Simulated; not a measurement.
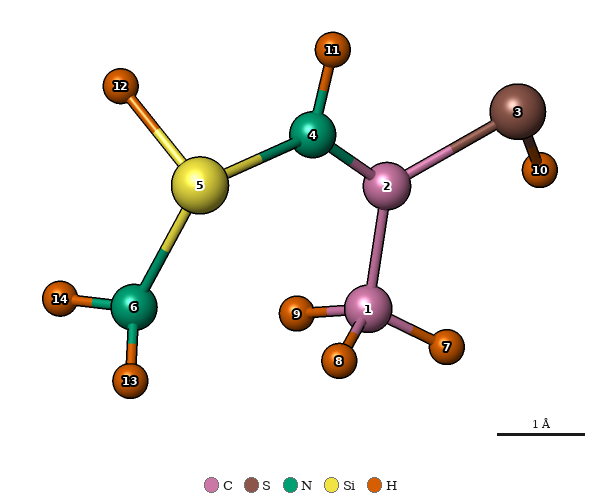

The starting structure (ball-and-stick view, seen at a tilt; atoms are numbered from 1 in the order of the input).

Molecular dynamics of C2H8N2SSi (part 1 of 3)

System: C2H8N2SSi.
Method: RKS PBE-D4/6-31G*.

It belongs to a series of runs on one base structure; here: dynamics from the highest image of the converged band. Figures and captions count atoms from 1; the log counts them from 0 in places.

**The input**
```yaml
crystal:
  periodic: [false, false, false]
  atoms:
    - { symbol: C, position_ang: [-0.868807, 1.16593, -0.092908] }
    - { symbol: C, position_ang: [-1.107441, -0.213836, 0.43907] }
    - { symbol: S, position_ang: [-2.656227, -0.631886, 1.222273] }
    - { symbol: "N", position_ang: [-0.141611, -1.101838, 0.45427] }
    - { symbol: Si, position_ang: [1.792406, -1.038108, 0.478016] }
    - { symbol: "N", position_ang: [2.178038, 0.260496, -0.671456] }
    - { symbol: H, position_ang: [-1.666892, 1.864615, 0.195726] }
    - { symbol: H, position_ang: [0.106861, 1.533326, 0.276476] }
    - { symbol: H, position_ang: [-0.779595, 1.144198, -1.192172] }
    - { symbol: H, position_ang: [-3.423442, 0.251826, 0.531638] }
    - { symbol: H, position_ang: [-0.427828, -2.024271, 0.809819] }
    - { symbol: H, position_ang: [1.800733, -2.276392, -0.4331] }
    - { symbol: H, position_ang: [2.81537, 0.980968, -0.334517] }
    - { symbol: H, position_ang: [2.365634, 0.055773, -1.654434] }
basis:
  gaussian: { orbitals: "6-31G*" }
hamiltonian:
  xc: pbe
  dispersion: d4
md:
  timestep: 0.5
  n_steps: 200
  ensemble: nve
  temperature: 300.0
  initial_velocities: maxwell_boltzmann
  seed: 8832
```

Run on 2 threads of Intel Xeon (Granite Rapids), 16 GiB of memory available, shared host.

Launched with:
```bash
dft run input.yaml --threads 2 --pin off --max-ram 3072MiB --backend cpu --events-out ev --progress --plain --runs-dir out
```

**The program's output**
```
Engine: dft, x86_64-unknown-linux-gnu
Functional definition: PBE
  parameter kappa = 0.804
  parameter beta = 0.06672455060314922
  exchange = pbe_x(kappa = kappa, mu = beta*pi^2/3)
  correlation = pbe_c(beta = beta)
1462 factors; their error is unknown
mean field evaluation 1: about -23865.1567 eV, gradient 8.5e1 eV
mean field evaluation 2: about -23756.5675 eV, gradient 1.8e2 eV
mean field evaluation 4: about -23879.0584 eV, gradient 2.2e1 eV
mean field evaluation 8: about -23880.6785 eV, gradient 1.2e0 eV
mean field evaluation 16: about -23880.5738 eV, gradient 4.9e-3 eV
mean field -23880.57383104 eV, -877.5949014565 hartree, gradient 4.7e-5 eV, S^2 0.000000; 0 other end points of the search recorded, 0 dependent functions left out
the calculation of the forces begins
reference -23880.57386801 eV, -877.5949028151 hartree; 32, 32 occupied and 82, 82 virtual orbitals, 1462 factors
md step     0: t =     0.00 fs  T =   300.0 K  F+E_penalty+E_count = -23880.94974897 eV  E_kin = 0.465336 eV  conserved = -23880.48441298 eV  (33 SCF iters)
these checks for a lower state are left out or cut short: starts, cluster_reference, orbital_swaps, neighbouring_geometries, increment
1462 factors; their error is unknown
mean field -23880.56390215 eV, -877.5945365766 hartree, gradient 1.7e-5 eV, S^2 0.000000; 0 other end points of the search recorded, 0 dependent functions left out
the calculation of the forces begins
reference -23880.56393918 eV, -877.5945379373 hartree; 32, 32 occupied and 82, 82 virtual orbitals, 1462 factors
md step     1: t =     0.50 fs  T =   293.8 K  F+E_penalty+E_count = -23880.93991524 eV  E_kin = 0.455728 eV  conserved = -23880.48418716 eV  (34 SCF iters, 3 dispersion substeps)
[... from here on the SCF iterations and repeated set-up lines of each step are left out, up to the last step ...]
md step     2: t =     1.00 fs  T =   277.2 K  F+E_penalty+E_count = -23880.91364375 eV  E_kin = 0.429935 eV  conserved = -23880.48370845 eV  (34 SCF iters, 3 dispersion substeps)
md step     3: t =     1.50 fs  T =   254.7 K  F+E_penalty+E_count = -23880.87827372 eV  E_kin = 0.395118 eV  conserved = -23880.48315554 eV  (34 SCF iters, 3 dispersion substeps)
md step     4: t =     2.00 fs  T =   231.9 K  F+E_penalty+E_count = -23880.84241299 eV  E_kin = 0.359717 eV  conserved = -23880.48269640 eV  (34 SCF iters, 3 dispersion substeps)
md step     5: t =     2.50 fs  T =   213.3 K  F+E_penalty+E_count = -23880.81328142 eV  E_kin = 0.330836 eV  conserved = -23880.48244537 eV  (34 SCF iters, 3 dispersion substeps)
md step     6: t =     3.00 fs  T =   201.4 K  F+E_penalty+E_count = -23880.79486589 eV  E_kin = 0.312420 eV  conserved = -23880.48244591 eV  (34 SCF iters, 3 dispersion substeps)
md step     7: t =     3.50 fs  T =   196.3 K  F+E_penalty+E_count = -23880.78719471 eV  E_kin = 0.304522 eV  conserved = -23880.48267255 eV  (34 SCF iters, 3 dispersion substeps)
md step     8: t =     4.00 fs  T =   195.8 K  F+E_penalty+E_count = -23880.78672444 eV  E_kin = 0.303679 eV  conserved = -23880.48304519 eV  (35 SCF iters, 3 dispersion substeps)
md step     9: t =     4.50 fs  T =   196.1 K  F+E_penalty+E_count = -23880.78762649 eV  E_kin = 0.304180 eV  conserved = -23880.48344674 eV  (35 SCF iters, 3 dispersion substeps)
md step    10: t =     5.00 fs  T =   193.4 K  F+E_penalty+E_count = -23880.78366716 eV  E_kin = 0.299920 eV  conserved = -23880.48374675 eV  (34 SCF iters, 3 dispersion substeps)
md step    11: t =     5.50 fs  T =   184.7 K  F+E_penalty+E_count = -23880.77028772 eV  E_kin = 0.286455 eV  conserved = -23880.48383242 eV  (33 SCF iters, 3 dispersion substeps)
md step    12: t =     6.00 fs  T =   169.4 K  F+E_penalty+E_count = -23880.74635001 eV  E_kin = 0.262697 eV  conserved = -23880.48365350 eV  (34 SCF iters, 3 dispersion substeps)
md step    13: t =     6.50 fs  T =   149.3 K  F+E_penalty+E_count = -23880.71485919 eV  E_kin = 0.231599 eV  conserved = -23880.48326058 eV  (35 SCF iters, 3 dispersion substeps)
md step    14: t =     7.00 fs  T =   128.5 K  F+E_penalty+E_count = -23880.68211727 eV  E_kin = 0.199317 eV  conserved = -23880.48280036 eV  (35 SCF iters, 3 dispersion substeps)
md step    15: t =     7.50 fs  T =   111.5 K  F+E_penalty+E_count = -23880.65541282 eV  E_kin = 0.172957 eV  conserved = -23880.48245591 eV  (36 SCF iters, 3 dispersion substeps)
md step    16: t =     8.00 fs  T =   101.8 K  F+E_penalty+E_count = -23880.64019741 eV  E_kin = 0.157840 eV  conserved = -23880.48235696 eV  (36 SCF iters, 3 dispersion substeps)
md step    17: t =     8.50 fs  T =   100.3 K  F+E_penalty+E_count = -23880.63807922 eV  E_kin = 0.155555 eV  conserved = -23880.48252450 eV  (36 SCF iters, 3 dispersion substeps)
md step    18: t =     9.00 fs  T =   105.5 K  F+E_penalty+E_count = -23880.64649013 eV  E_kin = 0.163618 eV  conserved = -23880.48287204 eV  (36 SCF iters, 3 dispersion substeps)
md step    19: t =     9.50 fs  T =   114.0 K  F+E_penalty+E_count = -23880.66001934 eV  E_kin = 0.176768 eV  conserved = -23880.48325111 eV  (35 SCF iters, 3 dispersion substeps)
md step    20: t =    10.00 fs  T =   122.0 K  F+E_penalty+E_count = -23880.67270885 eV  E_kin = 0.189191 eV  conserved = -23880.48351735 eV  (36 SCF iters, 3 dispersion substeps)
md step    21: t =    10.50 fs  T =   126.8 K  F+E_penalty+E_count = -23880.68029229 eV  E_kin = 0.196703 eV  conserved = -23880.48358898 eV  (36 SCF iters, 3 dispersion substeps)
md step    22: t =    11.00 fs  T =   127.7 K  F+E_penalty+E_count = -23880.68147556 eV  E_kin = 0.198002 eV  conserved = -23880.48347314 eV  (35 SCF iters, 3 dispersion substeps)
md step    23: t =    11.50 fs  T =   125.5 K  F+E_penalty+E_count = -23880.67785873 eV  E_kin = 0.194610 eV  conserved = -23880.48324881 eV  (36 SCF iters, 3 dispersion substeps)
md step    24: t =    12.00 fs  T =   122.3 K  F+E_penalty+E_count = -23880.67274832 eV  E_kin = 0.189726 eV  conserved = -23880.48302252 eV  (35 SCF iters, 3 dispersion substeps)
md step    25: t =    12.50 fs  T =   120.3 K  F+E_penalty+E_count = -23880.66953702 eV  E_kin = 0.186657 eV  conserved = -23880.48288012 eV  (34 SCF iters, 3 dispersion substeps)
md step    26: t =    13.00 fs  T =   120.9 K  F+E_penalty+E_count = -23880.67037474 eV  E_kin = 0.187516 eV  conserved = -23880.48285921 eV  (36 SCF iters, 3 dispersion substeps)
md step    27: t =    13.50 fs  T =   124.2 K  F+E_penalty+E_count = -23880.67558762 eV  E_kin = 0.192647 eV  conserved = -23880.48294046 eV  (36 SCF iters, 3 dispersion substeps)
md step    28: t =    14.00 fs  T =   129.5 K  F+E_penalty+E_count = -23880.68396456 eV  E_kin = 0.200902 eV  conserved = -23880.48306301 eV  (36 SCF iters, 3 dispersion substeps)
md step    29: t =    14.50 fs  T =   135.7 K  F+E_penalty+E_count = -23880.69369375 eV  E_kin = 0.210541 eV  conserved = -23880.48315283 eV  (36 SCF iters, 3 dispersion substeps)
md step    30: t =    15.00 fs  T =   142.0 K  F+E_penalty+E_count = -23880.70347926 eV  E_kin = 0.220315 eV  conserved = -23880.48316473 eV  (35 SCF iters, 3 dispersion substeps)
md step    31: t =    15.50 fs  T =   148.3 K  F+E_penalty+E_count = -23880.71319345 eV  E_kin = 0.230074 eV  conserved = -23880.48311917 eV  (36 SCF iters, 3 dispersion substeps)
md step    32: t =    16.00 fs  T =   155.0 K  F+E_penalty+E_count = -23880.72353451 eV  E_kin = 0.240434 eV  conserved = -23880.48310084 eV  (36 SCF iters, 3 dispersion substeps)
md step    33: t =    16.50 fs  T =   162.2 K  F+E_penalty+E_count = -23880.73475292 eV  E_kin = 0.251555 eV  conserved = -23880.48319778 eV  (36 SCF iters, 3 dispersion substeps)
md step    34: t =    17.00 fs  T =   168.9 K  F+E_penalty+E_count = -23880.74537778 eV  E_kin = 0.261965 eV  conserved = -23880.48341274 eV  (36 SCF iters, 3 dispersion substeps)
md step    35: t =    17.50 fs  T =   173.2 K  F+E_penalty+E_count = -23880.75221540 eV  E_kin = 0.268583 eV  conserved = -23880.48363290 eV  (35 SCF iters, 3 dispersion substeps)
md step    36: t =    18.00 fs  T =   173.0 K  F+E_penalty+E_count = -23880.75202824 eV  E_kin = 0.268325 eV  conserved = -23880.48370326 eV  (36 SCF iters, 3 dispersion substeps)
md step    37: t =    18.50 fs  T =   167.8 K  F+E_penalty+E_count = -23880.74381841 eV  E_kin = 0.260272 eV  conserved = -23880.48354624 eV  (35 SCF iters, 3 dispersion substeps)
md step    38: t =    19.00 fs  T =   159.1 K  F+E_penalty+E_count = -23880.72997756 eV  E_kin = 0.246755 eV  conserved = -23880.48322305 eV  (35 SCF iters, 3 dispersion substeps)
md step    39: t =    19.50 fs  T =   149.9 K  F+E_penalty+E_count = -23880.71538549 eV  E_kin = 0.232491 eV  conserved = -23880.48289434 eV  (35 SCF iters, 3 dispersion substeps)
md step    40: t =    20.00 fs  T =   143.3 K  F+E_penalty+E_count = -23880.70502442 eV  E_kin = 0.222308 eV  conserved = -23880.48271649 eV  (35 SCF iters, 3 dispersion substeps)
md step    41: t =    20.50 fs  T =   141.1 K  F+E_penalty+E_count = -23880.70160595 eV  E_kin = 0.218849 eV  conserved = -23880.48275742 eV  (35 SCF iters, 3 dispersion substeps)
md step    42: t =    21.00 fs  T =   142.8 K  F+E_penalty+E_count = -23880.70449863 eV  E_kin = 0.221523 eV  conserved = -23880.48297527 eV  (35 SCF iters, 3 dispersion substeps)
md step    43: t =    21.50 fs  T =   146.4 K  F+E_penalty+E_count = -23880.71030909 eV  E_kin = 0.227049 eV  conserved = -23880.48326052 eV  (34 SCF iters, 3 dispersion substeps)
md step    44: t =    22.00 fs  T =   148.9 K  F+E_penalty+E_count = -23880.71453262 eV  E_kin = 0.231034 eV  conserved = -23880.48349832 eV  (35 SCF iters, 3 dispersion substeps)
md step    45: t =    22.50 fs  T =   148.1 K  F+E_penalty+E_count = -23880.71333298 eV  E_kin = 0.229718 eV  conserved = -23880.48361518 eV  (35 SCF iters, 3 dispersion substeps)
md step    46: t =    23.00 fs  T =   142.6 K  F+E_penalty+E_count = -23880.70474978 eV  E_kin = 0.221163 eV  conserved = -23880.48358646 eV  (35 SCF iters, 3 dispersion substeps)
md step    47: t =    23.50 fs  T =   132.6 K  F+E_penalty+E_count = -23880.68916293 eV  E_kin = 0.205743 eV  conserved = -23880.48342034 eV  (35 SCF iters, 3 dispersion substeps)
md step    48: t =    24.00 fs  T =   120.0 K  F+E_penalty+E_count = -23880.66920379 eV  E_kin = 0.186059 eV  conserved = -23880.48314496 eV  (35 SCF iters, 3 dispersion substeps)
md step    49: t =    24.50 fs  T =   107.3 K  F+E_penalty+E_count = -23880.64928636 eV  E_kin = 0.166473 eV  conserved = -23880.48281376 eV  (35 SCF iters, 3 dispersion substeps)
md step    50: t =    25.00 fs  T =    98.1 K  F+E_penalty+E_count = -23880.63468230 eV  E_kin = 0.152161 eV  conserved = -23880.48252132 eV  (35 SCF iters, 3 dispersion substeps)
md step    51: t =    25.50 fs  T =    95.1 K  F+E_penalty+E_count = -23880.62997799 eV  E_kin = 0.147588 eV  conserved = -23880.48238983 eV  (35 SCF iters, 3 dispersion substeps)
md step    52: t =    26.00 fs  T =    99.7 K  F+E_penalty+E_count = -23880.63718563 eV  E_kin = 0.154679 eV  conserved = -23880.48250675 eV  (35 SCF iters, 3 dispersion substeps)
md step    53: t =    26.50 fs  T =   110.6 K  F+E_penalty+E_count = -23880.65444792 eV  E_kin = 0.171594 eV  conserved = -23880.48285363 eV  (34 SCF iters, 3 dispersion substeps)
md step    54: t =    27.00 fs  T =   124.5 K  F+E_penalty+E_count = -23880.67636179 eV  E_kin = 0.193065 eV  conserved = -23880.48329693 eV  (35 SCF iters, 3 dispersion substeps)
md step    55: t =    27.50 fs  T =   136.9 K  F+E_penalty+E_count = -23880.69605279 eV  E_kin = 0.212399 eV  conserved = -23880.48365330 eV  (35 SCF iters, 3 dispersion substeps)
md step    56: t =    28.00 fs  T =   144.6 K  F+E_penalty+E_count = -23880.70800294 eV  E_kin = 0.224221 eV  conserved = -23880.48378217 eV  (35 SCF iters, 3 dispersion substeps)
md step    57: t =    28.50 fs  T =   146.1 K  F+E_penalty+E_count = -23880.71024231 eV  E_kin = 0.226601 eV  conserved = -23880.48364121 eV  (35 SCF iters, 3 dispersion substeps)
md step    58: t =    29.00 fs  T =   142.9 K  F+E_penalty+E_count = -23880.70501981 eV  E_kin = 0.221727 eV  conserved = -23880.48329271 eV  (35 SCF iters, 3 dispersion substeps)
md step    59: t =    29.50 fs  T =   138.6 K  F+E_penalty+E_count = -23880.69782362 eV  E_kin = 0.214947 eV  conserved = -23880.48287620 eV  (35 SCF iters, 3 dispersion substeps)
md step    60: t =    30.00 fs  T =   137.1 K  F+E_penalty+E_count = -23880.69518668 eV  E_kin = 0.212628 eV  conserved = -23880.48255857 eV  (35 SCF iters, 3 dispersion substeps)
md step    61: t =    30.50 fs  T =   141.6 K  F+E_penalty+E_count = -23880.70207269 eV  E_kin = 0.219599 eV  conserved = -23880.48247345 eV  (35 SCF iters, 3 dispersion substeps)
md step    62: t =    31.00 fs  T =   152.9 K  F+E_penalty+E_count = -23880.71980239 eV  E_kin = 0.237136 eV  conserved = -23880.48266687 eV  (35 SCF iters, 3 dispersion substeps)
md step    63: t =    31.50 fs  T =   169.1 K  F+E_penalty+E_count = -23880.74534504 eV  E_kin = 0.262269 eV  conserved = -23880.48307652 eV  (34 SCF iters, 3 dispersion substeps)
md step    64: t =    32.00 fs  T =   186.1 K  F+E_penalty+E_count = -23880.77229479 eV  E_kin = 0.288740 eV  conserved = -23880.48355470 eV  (34 SCF iters, 3 dispersion substeps)
md step    65: t =    32.50 fs  T =   199.4 K  F+E_penalty+E_count = -23880.79318219 eV  E_kin = 0.309260 eV  conserved = -23880.48392239 eV  (35 SCF iters, 3 dispersion substeps)
md step    66: t =    33.00 fs  T =   205.2 K  F+E_penalty+E_count = -23880.80225574 eV  E_kin = 0.318217 eV  conserved = -23880.48403898 eV  (35 SCF iters, 3 dispersion substeps)
md step    67: t =    33.50 fs  T =   202.3 K  F+E_penalty+E_count = -23880.79766690 eV  E_kin = 0.313809 eV  conserved = -23880.48385752 eV  (35 SCF iters, 3 dispersion substeps)
md step    68: t =    34.00 fs  T =   192.6 K  F+E_penalty+E_count = -23880.78218053 eV  E_kin = 0.298728 eV  conserved = -23880.48345255 eV  (35 SCF iters, 3 dispersion substeps)
md step    69: t =    34.50 fs  T =   179.9 K  F+E_penalty+E_count = -23880.76200692 eV  E_kin = 0.279009 eV  conserved = -23880.48299783 eV  (35 SCF iters, 3 dispersion substeps)
md step    70: t =    35.00 fs  T =   168.5 K  F+E_penalty+E_count = -23880.74412141 eV  E_kin = 0.261431 eV  conserved = -23880.48269041 eV  (35 SCF iters, 3 dispersion substeps)
md step    71: t =    35.50 fs  T =   161.6 K  F+E_penalty+E_count = -23880.73326624 eV  E_kin = 0.250622 eV  conserved = -23880.48264432 eV  (34 SCF iters, 3 dispersion substeps)
md step    72: t =    36.00 fs  T =   159.5 K  F+E_penalty+E_count = -23880.73019989 eV  E_kin = 0.247368 eV  conserved = -23880.48283227 eV  (35 SCF iters, 3 dispersion substeps)
md step    73: t =    36.50 fs  T =   160.5 K  F+E_penalty+E_count = -23880.73207857 eV  E_kin = 0.248962 eV  conserved = -23880.48311691 eV  (35 SCF iters, 3 dispersion substeps)
md step    74: t =    37.00 fs  T =   161.9 K  F+E_penalty+E_count = -23880.73450574 eV  E_kin = 0.251158 eV  conserved = -23880.48334777 eV  (35 SCF iters, 3 dispersion substeps)
md step    75: t =    37.50 fs  T =   161.4 K  F+E_penalty+E_count = -23880.73383727 eV  E_kin = 0.250396 eV  conserved = -23880.48344170 eV  (35 SCF iters, 3 dispersion substeps)
md step    76: t =    38.00 fs  T =   158.0 K  F+E_penalty+E_count = -23880.72852262 eV  E_kin = 0.245122 eV  conserved = -23880.48340023 eV  (35 SCF iters, 3 dispersion substeps)
md step    77: t =    38.50 fs  T =   152.1 K  F+E_penalty+E_count = -23880.71916267 eV  E_kin = 0.235887 eV  conserved = -23880.48327592 eV  (35 SCF iters, 3 dispersion substeps)
md step    78: t =    39.00 fs  T =   144.8 K  F+E_penalty+E_count = -23880.70773545 eV  E_kin = 0.224606 eV  conserved = -23880.48312936 eV  (35 SCF iters, 3 dispersion substeps)
md step    79: t =    39.50 fs  T =   137.7 K  F+E_penalty+E_count = -23880.69664697 eV  E_kin = 0.213645 eV  conserved = -23880.48300239 eV  (35 SCF iters, 3 dispersion substeps)
md step    80: t =    40.00 fs  T =   132.2 K  F+E_penalty+E_count = -23880.68803165 eV  E_kin = 0.205115 eV  conserved = -23880.48291692 eV  (35 SCF iters, 3 dispersion substeps)
md step    81: t =    40.50 fs  T =   129.2 K  F+E_penalty+E_count = -23880.68335227 eV  E_kin = 0.200466 eV  conserved = -23880.48288635 eV  (34 SCF iters, 3 dispersion substeps)
md step    82: t =    41.00 fs  T =   129.1 K  F+E_penalty+E_count = -23880.68315180 eV  E_kin = 0.200229 eV  conserved = -23880.48292274 eV  (35 SCF iters, 3 dispersion substeps)
md step    83: t =    41.50 fs  T =   131.4 K  F+E_penalty+E_count = -23880.68688967 eV  E_kin = 0.203866 eV  conserved = -23880.48302355 eV  (35 SCF iters, 3 dispersion substeps)
md step    84: t =    42.00 fs  T =   135.3 K  F+E_penalty+E_count = -23880.69302374 eV  E_kin = 0.209866 eV  conserved = -23880.48315746 eV  (34 SCF iters, 3 dispersion substeps)
md step    85: t =    42.50 fs  T =   139.4 K  F+E_penalty+E_count = -23880.69952730 eV  E_kin = 0.216261 eV  conserved = -23880.48326661 eV  (35 SCF iters, 3 dispersion substeps)
md step    86: t =    43.00 fs  T =   142.8 K  F+E_penalty+E_count = -23880.70477678 eV  E_kin = 0.221482 eV  conserved = -23880.48329477 eV  (35 SCF iters, 3 dispersion substeps)
md step    87: t =    43.50 fs  T =   145.1 K  F+E_penalty+E_count = -23880.70837139 eV  E_kin = 0.225142 eV  conserved = -23880.48322963 eV  (35 SCF iters, 3 dispersion substeps)
md step    88: t =    44.00 fs  T =   147.1 K  F+E_penalty+E_count = -23880.71128039 eV  E_kin = 0.228159 eV  conserved = -23880.48312179 eV  (35 SCF iters, 3 dispersion substeps)
md step    89: t =    44.50 fs  T =   149.6 K  F+E_penalty+E_count = -23880.71505344 eV  E_kin = 0.231994 eV  conserved = -23880.48305898 eV  (35 SCF iters, 3 dispersion substeps)
md step    90: t =    45.00 fs  T =   153.1 K  F+E_penalty+E_count = -23880.72053549 eV  E_kin = 0.237439 eV  conserved = -23880.48309619 eV  (34 SCF iters, 3 dispersion substeps)
md step    91: t =    45.50 fs  T =   157.2 K  F+E_penalty+E_count = -23880.72706814 eV  E_kin = 0.243856 eV  conserved = -23880.48321188 eV  (34 SCF iters, 3 dispersion substeps)
md step    92: t =    46.00 fs  T =   160.9 K  F+E_penalty+E_count = -23880.73283437 eV  E_kin = 0.249512 eV  conserved = -23880.48332268 eV  (34 SCF iters, 3 dispersion substeps)
md step    93: t =    46.50 fs  T =   163.0 K  F+E_penalty+E_count = -23880.73610460 eV  E_kin = 0.252757 eV  conserved = -23880.48334806 eV  (35 SCF iters, 3 dispersion substeps)
md step    94: t =    47.00 fs  T =   163.2 K  F+E_penalty+E_count = -23880.73645252 eV  E_kin = 0.253188 eV  conserved = -23880.48326410 eV  (35 SCF iters, 3 dispersion substeps)
md step    95: t =    47.50 fs  T =   162.5 K  F+E_penalty+E_count = -23880.73512589 eV  E_kin = 0.252011 eV  conserved = -23880.48311457 eV  (35 SCF iters, 3 dispersion substeps)
md step    96: t =    48.00 fs  T =   162.1 K  F+E_penalty+E_count = -23880.73439305 eV  E_kin = 0.251413 eV  conserved = -23880.48298027 eV  (35 SCF iters, 3 dispersion substeps)
md step    97: t =    48.50 fs  T =   163.4 K  F+E_penalty+E_count = -23880.73631240 eV  E_kin = 0.253379 eV  conserved = -23880.48293306 eV  (34 SCF iters, 3 dispersion substeps)
md step    98: t =    49.00 fs  T =   166.7 K  F+E_penalty+E_count = -23880.74162751 eV  E_kin = 0.258628 eV  conserved = -23880.48299958 eV  (35 SCF iters, 3 dispersion substeps)
md step    99: t =    49.50 fs  T =   171.6 K  F+E_penalty+E_count = -23880.74933768 eV  E_kin = 0.266183 eV  conserved = -23880.48315510 eV  (34 SCF iters, 3 dispersion substeps)
md step   100: t =    50.00 fs  T =   176.5 K  F+E_penalty+E_count = -23880.75706618 eV  E_kin = 0.273725 eV  conserved = -23880.48334071 eV  (34 SCF iters, 3 dispersion substeps)
```

Timing: the PBE-D4/6-31G* dynamics run behind this (14 atoms in its input) took 5.3 min on 2 threads of Intel Xeon 6975P-C (Granite Rapids). The machine was shared, and the program was a development build.
